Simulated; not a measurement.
# Quasiparticle gap of TeWS (2H monolayer)

Aim: the quasiparticle gap of TeWS (2H monolayer), starting from PBE.

Calculated with an electronic-structure code; PBE, then G0W0 on it, plane waves, PAW.

## (1) The structure

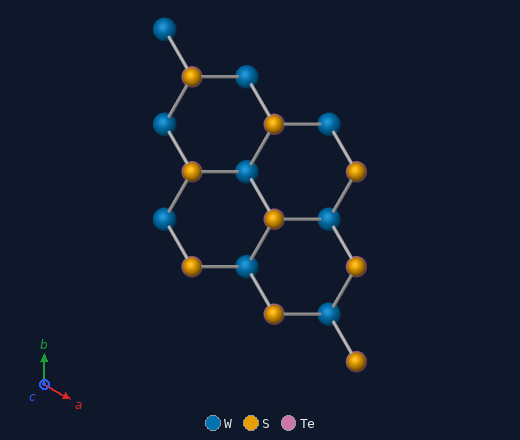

The cell as given, from above (tungsten blue, sulfur orange, tellurium pink). 3×3×1 cells are drawn.

The cell holds 3 atoms: 1 W, 1 S and 1 Te. Its edges and angles: a = 3.367 Å, b = 3.367 Å, c = 34.000 Å, α = 90.0°, β = 90.0°, γ = 120.0°. Vacuum lies along c.

As a file:

```cif
data_structure
_symmetry_space_group_name_H-M 'P 1'
_symmetry_Int_Tables_number 1
_cell_length_a 3.3675
_cell_length_b 3.3675
_cell_length_c 34.0000
_cell_angle_alpha 90.000
_cell_angle_beta 90.000
_cell_angle_gamma 120.000
_cell_volume 333.91
loop_
_atom_site_label
_atom_site_type_symbol
_atom_site_fract_x
_atom_site_fract_y
_atom_site_fract_z
_atom_site_occupancy
W1 W 0.33333 0.66667 0.50000 1
S2 S 0.66667 0.33333 0.54971 1
Te3 Te 0.66667 0.33333 0.45029 1
```

The start is a generated structure, not a measured one. At the settings of the band run the largest force is still 0.12 eV/Å. Spin-orbit coupling is left out unless a step names it. The Coulomb interaction is cut off across the vacuum.

## (2) Relaxing the structure

A relaxation at this level of theory: leftover forces would pass straight into the levels.

This step: DFT, PBE-D3(BJ), plane waves, PAW; PAW set soft_1.

Input file input.yaml:

```yaml
crystal:
  lattice:
    - [3.3675, 0.0, 0.0]
    - [-1.68375, 2.9163405472, 0.0]
    - [0.0, 0.0, 34.0]
  atoms:
    - { symbol: W, position: [0.3333333333, 0.6666666667, 0.5] }
    - { symbol: S, position: [0.6666666667, 0.3333333333, 0.5497058823] }
    - { symbol: Te, position: [0.6666666667, 0.3333333333, 0.4502941177] }
  periodic: [true, true, false]
kpoints:
  mp_grid: { grid: [9, 9, 1] }
hamiltonian:
  xc: pbe
  dispersion: d3bj
  pseudopotentials: { kind: paw, paw: { folder: soft_1 } }
scf:
  occupations: { method: fermi_dirac, width: 0.02 }
relax:
  f_tol: 0.01
  max_steps: 100
  cell: {}
```

Started as:

```console
> dft run input.yaml --threads 4 --pin off --max-ram 17510MiB --backend cpu --events-out ev --progress --plain --runs-dir out
```

Numbers of over 12 decimals in the logs are rounded to 6 here.

Output:

```text
Engine: dft, aarch64-unknown-linux-gnu
Pseudopotentials: kind: paw
Pseudopotential: W, paw, valence charge 14, recommended cutoff 420 eV (normal), soft_1/W.paw
Pseudopotential: S, paw, valence charge 6, recommended cutoff 420 eV (normal), soft_1/S.paw
Pseudopotential: Te, paw, valence charge 16, recommended cutoff 420 eV (normal), soft_1/Te.paw
Functional definition: PBE
  parameter kappa = 0.804
  parameter beta = 0.066725
  exchange = pbe_x(kappa = kappa, mu = beta*pi^2/3)
  correlation = pbe_c(beta = beta)
Crystal: 3 atoms, lattice volume = 333.906 Å³
Basis set: ecut = 420 eV, 6581 PW (Γ), exchange–correlation on 48×48×480 points (8 copies of the dense FFT grid, shifted against one another)
Bands: 22, of which v1, the nominal top of the filled ones, is band 18 counted from 1 (17 counted from 0)
Symmetry: 6 space group operations
Space group: P3m1 (ITA 156), of the structure as read, at distance tolerance 6.9e-5 Å
k-points: 12 of 81 (time reversal used)
Non-local potential: W, projectors of the file, l = 0: 3, l = 1: 2, l = 2: 2, l = 3: 1
Non-local potential: S, projectors of the file, l = 0: 2, l = 1: 2, l = 2: 1
Non-local potential: Te, projectors of the file, l = 0: 2, l = 1: 2, l = 2: 2, l = 3: 1
PAW form: soft (Blöchl's): semilocal exchange-correlation on the pseudo side does not see the compensation charge
PAW one-centre angular grid: W, 590 points (default); XC on 64 Gauss nodes
PAW one-centre angular grid: S, 110 points (default); XC on 64 Gauss nodes
PAW one-centre angular grid: Te, 590 points (default); XC on 64 Gauss nodes
Initial density: superposition of atomic densities (neutral atoms: chi_scale 0, normalization atom)
Initial wavefunctions: pseudopotential atomic-orbital guess
Functional: x = pbe(κ = 0.804, μ = 0.219515), c = pbe(β = 0.066725)
SCF iter   1: F=—  HF=-18269.930417 eV  |F-HF|=—  |Δ(HF+E_count)|=         —  Δρ=1.57e-2  dr2=2.06e0  ethr=3.10e-3  ⟨swp⟩=19.9  Hψ=2628  notcnv=0
preconditioner: auto → Resta (q_TF=auto, 1.882 Å⁻¹)  ε∞=2.2  [insulator: Δε(μ)=1.324 eV  Ē_g=7.975 eV  σ=0.020 eV  W_gap=1.00  n_scr=20 (ndim 8)  ℏωp=8.6 eV  f_vac=0.775  D(μ)=0.00/eV (n_scr^D=0)  ε∞_Penn≈2.2  vacuum switching on, ρ_ref=4.6e-3 e/Å³]
SCF iter   2: F=—  HF=-18269.870456 eV  |F-HF|=—  |Δ(HF+E_count)|=   6.00e-2  Δρ=1.04e-2  dr2=3.46e0  ethr=3.10e-3  ⟨swp⟩=5.3  Hψ=744  notcnv=0
SCF iter   3: F=—  HF=-18269.627728 eV  |F-HF|=—  |Δ(HF+E_count)|=   2.43e-1  Δρ=7.37e-3  dr2=6.01e-1  ethr=3.10e-3  ⟨swp⟩=4.6  Hψ=577  notcnv=0
SCF iter   4: F=—  HF=-18269.575499 eV  |F-HF|=—  |Δ(HF+E_count)|=   5.22e-2  Δρ=3.09e-3  dr2=8.53e-2  ethr=1.67e-3  ⟨swp⟩=2.6  Hψ=454  notcnv=0
SCF iter   5: F=—  HF=-18269.569063 eV  |F-HF|=—  |Δ(HF+E_count)|=   6.44e-3  Δρ=1.33e-3  dr2=5.70e-3  ethr=2.37e-4  ⟨swp⟩=4.2  Hψ=556  notcnv=0
SCF iter   6: F=—  HF=-18269.568983 eV  |F-HF|=—  |Δ(HF+E_count)|=   8.03e-5  Δρ=5.03e-4  dr2=5.63e-4  ethr=1.58e-5  ⟨swp⟩=3.4  Hψ=626  notcnv=0
SCF iter   7: F=—  HF=-18269.569056 eV  |F-HF|=—  |Δ(HF+E_count)|=   7.27e-5  Δρ=1.29e-4  dr2=5.87e-5  ethr=1.56e-6  ⟨swp⟩=3.4  Hψ=537  notcnv=0
SCF iter   8: F=—  HF=-18269.569040 eV  |F-HF|=—  |Δ(HF+E_count)|=   1.61e-5  Δρ=3.32e-5  dr2=3.20e-6  ethr=1.63e-7  ⟨swp⟩=3.0  Hψ=483  notcnv=0
SCF iter   9: F=—  HF=-18269.569042 eV  |F-HF|=—  |Δ(HF+E_count)|=   2.19e-6  Δρ=6.42e-6  dr2=1.01e-7  ethr=8.88e-9  ⟨swp⟩=3.4  Hψ=573  notcnv=0
SCF iter  10: F=-18269.569042 eV  HF=-18269.569042 eV  |F-HF|=2.82e-9  |Δ(HF+E_count)|=   4.14e-8  Δρ=1.55e-6  dr2=9.28e-9  ethr=2.78e-10  ⟨swp⟩=7.9  Hψ=1324  notcnv=0
SCF 1 converged in 10 iterations: F = -18269.569042 eV  dr2 = 9.28e-9
  greatest PAW one-centre occupation: 0.999 electrons in one spin orbital (limit 2), on the W atom at site 0 (counted from 0), in its partial waves of l = 0
relax step   1: F+E_penalty+E_count = -18269.56904180 eV  Δ(F+E_penalty+E_count) = +0.000e0 eV  max|allowed force component| = 5.847e0 eV/Å  Δτ_max = 0.0000 Å  P = +0.940 N/m  Ω = 333.906 Å³  fix = [c, alpha, beta]  reactions: c +0.000 N/m  (10 SCF iters, dr2 threshold 1.00e-7 eV, accepted)
[...]
relax step   2: F+E_penalty+E_count = -18270.10119465 eV  Δ(F+E_penalty+E_count) = -5.322e-1 eV  max|allowed force component| = 1.718e0 eV/Å  Δτ_max = 0.1950 Å  P = -2.286 N/m  Ω = 334.198 Å³  energy of the carried Pulay correction = -1.501e-5 eV  fix = [c, alpha, beta]  reactions: c -0.000 N/m  (9 SCF iters, dr2 threshold 3.00e-7 eV, accepted)
[...]
relax step   3: F+E_penalty+E_count = -18270.18569077 eV  Δ(F+E_penalty+E_count) = -8.450e-2 eV  max|allowed force component| = 4.122e-1 eV/Å  Δτ_max = 0.0427 Å  P = -0.928 N/m  Ω = 327.980 Å³  energy of the carried Pulay correction = +3.079e-4 eV  fix = [c, alpha, beta]  reactions: c -0.000 N/m  (9 SCF iters, dr2 threshold 3.00e-7 eV, accepted)
[...]
relax step   4: F+E_penalty+E_count = -18270.19202581 eV  Δ(F+E_penalty+E_count) = -6.335e-3 eV  max|allowed force component| = 1.514e-1 eV/Å  Δτ_max = 0.0277 Å  P = +0.207 N/m  Ω = 326.713 Å³  energy of the carried Pulay correction = +3.743e-4 eV  fix = [c, alpha, beta]  reactions: c +0.000 N/m  (8 SCF iters, dr2 threshold 3.00e-7 eV, accepted)
[...]
relax step   5: F+E_penalty+E_count = -18270.19296315 eV  Δ(F+E_penalty+E_count) = -9.373e-4 eV  max|allowed force component| = 7.465e-3 eV/Å  Δτ_max = 0.0093 Å  P = +0.015 N/m  Ω = 326.365 Å³  energy of the carried Pulay correction = +3.927e-4 eV  fix = [c, alpha, beta]  reactions: c +0.000 N/m  (6 SCF iters, dr2 threshold 3.00e-7 eV, accepted)
[...]
relax step   6: F+E_penalty+E_count = -18270.19257912 eV  Δ(F+E_penalty+E_count) = +3.840e-4 eV  max|allowed force component| = 7.067e-3 eV/Å  Δτ_max = 0.0000 Å  P = +0.014 N/m  Ω = 326.365 Å³  fix = [c, alpha, beta]  reactions: c +0.000 N/m  stress off target by 1.43e-2 N/m on what of the cell is left free  SCF on the basis re-selected at this cell (its energy is not comparable with the rows above)  (7 SCF iters)
basis re-selected at this cell: Δ(F+E_penalty+E_count) = +3.840e-4 eV, ΔP = -0.001 N/m vs the last step (what re-selecting the basis moved, of the pressure what is left beyond the Pulay correction that the steps carried, after the strain that the cell walked since its last selection, with what the two solves' SCF thresholds leave and, on support functions, any second-order correction that the steps lacked; it is no m [...]
SCF converged after 7 iterations
Free energy (F): -18270.192579 eV
Harris-Foulkes:  -18270.192579 eV  (|F-HF|=1.27e-10)
Internal energy: -18270.192579 eV  (E = F + TS)
E sigma→0 (E₀):  -18270.192579 eV
Fermi energy:    -4.358536 eV
--- Per-component energies (eV) ---
  E_band       = -1018.624527
  E_kinetic    = 701.033182
  E_local      = -86758.076618  (includes V_loc(G=0)·N_el)
  E_nonlocal   = 76.084936
  E_hartree    = 42973.903456
  E_xc         = -479.079403
  E_vxc        = -416.132935  (∫ρ·V_xc dr)
  E_paw        = -13858.460800  (= ΣΔE_a)
  E_vpaw       = -569.339631  (= ΣTr[D̂ρ^β])
  E_aug_tail   = 0.000235  (compensation charges beyond the density's cutoff)
  E_ewald      = 39075.454893
  E_disp       = -1.052460  (pairwise vdW)
  E_smearing   = -0.000000  (= −TS)
  E_closure    = 0.000000  (closes the sum)
  Σ components = -18270.192579   (vs F -18270.192579, Δ=0.00e0)
--- Forces (eV/Å), atoms counted from 1 ---
  atom   1  W      0.00000000     0.00000000    -0.00164418
  atom   2  S      0.00000000     0.00000000    -0.00542299
  atom   3  Te    -0.00000000    -0.00000000     0.00706759
  max |Σ_I F_I| component: 4.13e-7 eV/Å
--- 2D stress c σ (N/m, compression-positive) ---
        0.014298      -0.000000      -0.000000
        0.000000       0.014298      -0.000000
       -0.000000      -0.000000       0.000000
  P = ½ c Tr σ = 0.0143 N/m
--- Relaxed structure (5 steps of the walk, 5 accepted, 1 SCFs on fresh bases) ---
  F+E_penalty+E_count = -18270.19257912 eV   max|allowed force component| = 7.067e-3 eV/Å   (the final SCF, on the basis selected at the relaxed cell)
  cell:  # Å, volume = 326.3654 Å³
    - [3.329257, 0.0, 0]
    - [-1.664628, 2.883221, 0]
    - [0, 0, 34.0]
  atoms:
    - { symbol: W, position: [0.333333, 0.666667, 0.504227] }
    - { symbol: S, position: [0.666667, 0.333333, 0.547999] }
    - { symbol: Te, position: [0.666667, 0.333333, 0.447775] }
```

The job ended after 14 s (4 threads of Arm Neoverse V2, shared host; peak memory 0.59 GiB; 49 s of CPU time).

The steps of the relaxation:

```csv
step,energy less that of the first step (eV),largest force component (eV/Å),volume (Å³)
1,0.0000,5.8474,333.91
2,-0.5322,1.7181,334.20
3,-0.6166,0.4122,327.98
4,-0.6230,0.1514,326.71
5,-0.6239,0.0075,326.37
6*,-0.6235,0.0071,326.37
```

Relaxation steps marked * repeat the geometry before them on a plane-wave basis chosen anew for their cell, so energy and pressure can jump there.

Forces are held to the 6 operations that the run works with; a distortion that breaks them can't arise in this run.

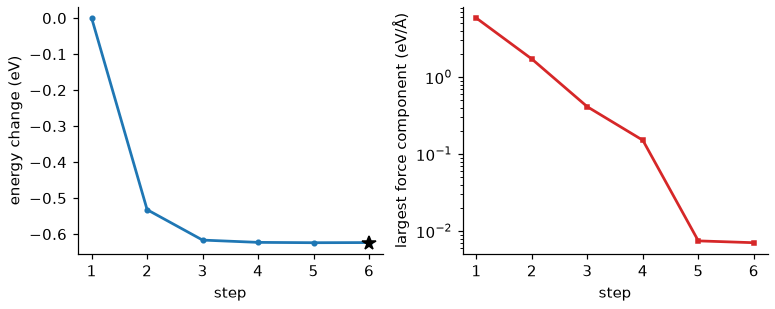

Energy and largest force along the relaxation. Stars mark steps on a basis chosen anew.

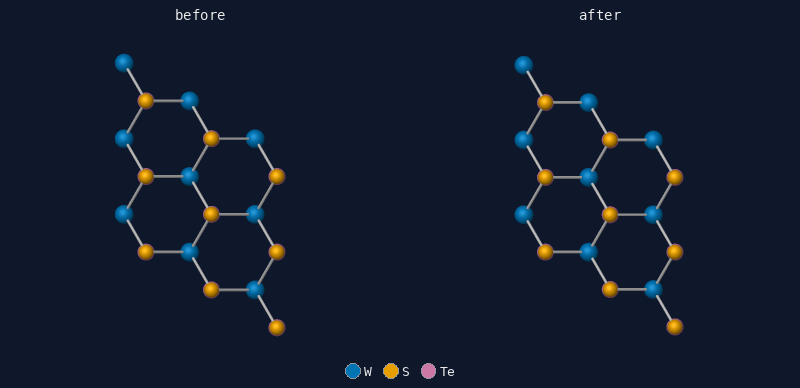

The structure before and after the relaxation, drawn at the same scale.

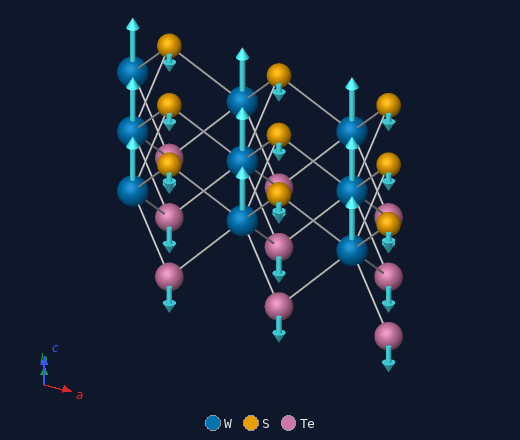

Displacements in the relaxation, exaggerated, measured against the changing cell; the longest in the cell stands for 0.14 Å. 3×3×1 cells are drawn.

```csv
cell as run,before,after,change
a (Å),3.367,3.329,-1.1 %
b (Å),3.367,3.329,-1.1 %
```

The atoms that moved most (Å, along periodic axes as changes of fractional coordinates times the final cell, across vacuum about the mean position):

```csv
atom,dx,dy,dz,length
W1,0.000,0.000,0.144,0.144
Te3,0.000,0.000,-0.086,0.086
S2,0.000,0.000,-0.058,0.058
```

The relaxed structure:

```xyz
3
Lattice="3.3293 0.0000 0.0000 -1.6646 2.8832 0.0000 0.0000 0.0000 34.0000" Properties=species:S:1:pos:R:3
W     0.0000    1.9221   17.1437
S     1.6646    0.9611   18.6320
Te    1.6646    0.9611   15.2243
```

## (3) Bands along the symmetry lines

The cheap functional maps the bands first; the places of the edges decide which points the dearer methods must see.

This step: DFT, PBE, plane waves, PAW; PAW set soft_1.

The cell differs from the one that the last finished run ended in (c 34.000 → 30.000 Å).

Input file input.yaml:

```yaml
crystal:
  lattice:
    - [3.3292565399, 0.0, 0.0]
    - [-1.6646282699, 2.8832207392, 0.0]
    - [0.0, 0.0, 30.0]
  atoms:
    - { symbol: W, position: [0.3333333333, 0.6666666667, 0.5071854417] }
    - { symbol: S, position: [0.6666666667, 0.3333333333, 0.5567934964] }
    - { symbol: Te, position: [0.6666666667, 0.3333333333, 0.4432065036] }
  periodic: [true, true, false]
kpoints:
  mp_grid: { grid: [6, 6, 1] }
  band_path:
    path:
      - [0, 0, 0]
      - [0.5, 0, 0]
      - [0.3333333333333, 0.3333333333333, 0]
      - [0, 0, 0]
    npoints: 10
hamiltonian:
  xc: pbe
  pseudopotentials: { kind: paw, paw: { folder: soft_1 } }
scf:
  occupations: { method: fermi_dirac, width: 0.02 }
  n_extra_bands: 5
output:
  eigenvalues: true
  forces: true
  stress: true
  write_density: true
  write_potential: true
  elf: true
  volumetric_format: npy
```

Output:

```text
[...]
Crystal: 3 atoms, lattice volume = 287.969 Å³
Basis set: ecut = 420 eV, 5705 PW (Γ), exchange–correlation on 48×48×432 points (8 copies of the dense FFT grid, shifted against one another)
Bands: 23, of which v1, the nominal top of the filled ones, is band 18 counted from 1 (17 counted from 0)
Symmetry: 6 space group operations
[...]
k-points: 7 of 36 (time reversal used)
[...]
SCF iter   1: F=—  HF=-18269.649668 eV  |F-HF|=—  |Δ(HF+E_count)|=         —  Δρ=1.73e-2  dr2=3.64e0  ethr=3.10e-3  ⟨swp⟩=18.0  Hψ=1534  notcnv=0
[...]
SCF iter  11: F=-18269.138891 eV  HF=-18269.138891 eV  |F-HF|=2.25e-9  |Δ(HF+E_count)|=   6.86e-8  Δρ=1.12e-6  dr2=3.76e-9  ethr=2.78e-10  ⟨swp⟩=29.1  Hψ=1893  notcnv=0
SCF 1 converged in 11 iterations: F = -18269.138891 eV  dr2 = 3.76e-9
[...]
NSCF: frozen V_eff on 31 k-points
SCF converged after 11 iterations
Free energy (F): -18269.138891 eV
[...]
Internal energy: -18269.138891 eV  (E = F + TS)
E sigma→0 (E₀):  -18269.138891 eV
Fermi energy:    -4.373718 eV
[...]
--- Forces (eV/Å), atoms counted from 1 ---
  atom   1  W      0.00000000     0.00000000     0.02041725
  atom   2  S      0.00000000     0.00000000     0.10069786
  atom   3  Te     0.00000000    -0.00000000    -0.12112035
  max |Σ_I F_I| component: 5.23e-6 eV/Å
--- 2D stress c σ (N/m, compression-positive) ---
        1.855882       0.000000       0.000000
        0.000000       1.855882       0.000000
        0.000000       0.000000       0.000000
  P = ½ c Tr σ = 1.8559 N/m
--- Band table (eV; the first three rows and the last of 7) ---
  k-point 0: bands = [... 14 lower, -7.8089, -5.8757, -5.8757, -5.0406, -2.2733 (-2.2733°), -2.2733 (-2.2733°), -1.4348, -1.2297, ... 1 higher]
  k-point 1: bands = [... 14 lower, -7.7311, -6.6027, -6.1315, -5.3094, -2.9610, -2.3175, -2.2893, -1.3417, ... 1 higher]
  k-point 2: bands = [... 14 lower, -8.0011, -7.2186, -6.0939, -5.9095, -3.4129, -2.7989, -1.6510, -0.8981, ... 1 higher]
  k-point 6: bands = [... 14 lower, -8.6826, -8.5128, -7.2454, -5.2910, -3.6183, -2.5828, -1.6385, -0.3217, ... 1 higher]
  ° read free of the cell's end (the report's vacuum.weakly_bound_levels)
```

The job ended after 4 s (4 threads; peak memory 0.55 GiB; 15 s of CPU time).

Numbers from this step:

| Property | Result |
| --- | --- |
| filled bands | 18 |
| gap | 1.347 eV |
| valence top at | Γ |
| conduction bottom at | k = (0.200, 0.200, 0.000) |
| least direct gap | 1.673 eV |
| cell height | 30 Å |
| thickness between outer atoms | 3.408 Å |
| ionisation potential (top face) | 5.755 eV |
| electron affinity (top face) | 4.408 eV |

The gap is indirect, with the least direct gap 0.33 eV higher.

The electronic bands at the labelled points (eV, zero at the top of the highest nominally filled band):

```csv
point,band 15,band 16,band 17,band 18,band 19,band 20,band 21,band 22
Γ,-2.77,-0.84,-0.84,0.00,2.77,2.77,3.61,3.81
M,-3.18,-2.20,-0.93,-0.65,2.15,2.30,3.26,4.25
K,-3.64,-3.47,-2.20,-0.25,1.42,2.46,3.40,4.72
Γ,-2.77,-0.84,-0.84,0.00,2.77,2.77,3.61,3.81
```

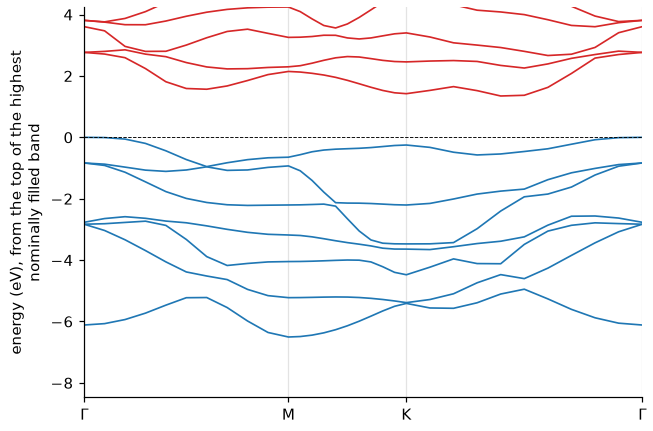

Electronic bands along the path; lines of filled and empty bands in two colours.

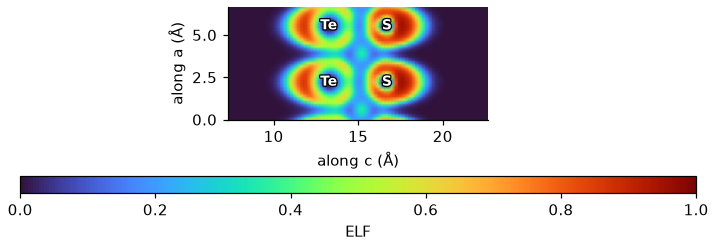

ELF in the ca plane at fractional y = 0.333, with atoms of S and Te within 0.2 Å of it. It is the smooth field of the valence electrons, not physical close to the nuclei. The far vacuum is left out of the map.

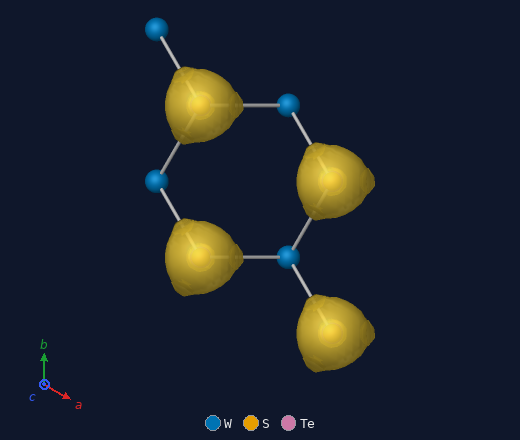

Surface of ELF = 0.85. 2×2×1 cells are drawn.

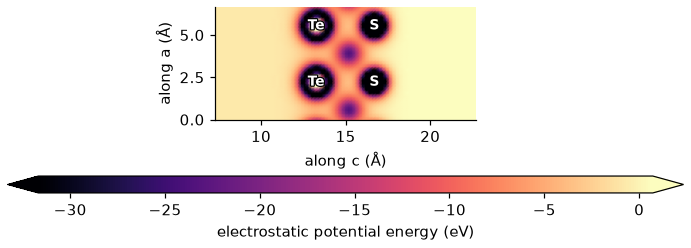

Electrostatic potential energy in the ca plane at fractional y = 0.333, with atoms of S and Te within 0.2 Å of it. With pseudopotentials it is smooth inside the atoms' cores, unlike the true potential. The far vacuum is left out of the map.

(Part 1 of 2 ends here.)

[Paths, hosts, dates, memory and timing lines, banners, echoed tables and standing remarks are left out of the program output.]

[Logs are printed without paths, hosts, clocks, repeated set-up lines and the standing remarks that a program may print on its own settings, such as how far it seeks lower states.]

[Runs of the session that timed out or met a known fault of the program may be left out.]

[Cells called generated may have been cut or substituted from an entry of the Crystallography Open Database or the Materials Project.]

[Hosts, paths, dates, database ids (printed as entryN), source tags and the programs' standing remarks are cut or masked in the printed files.]
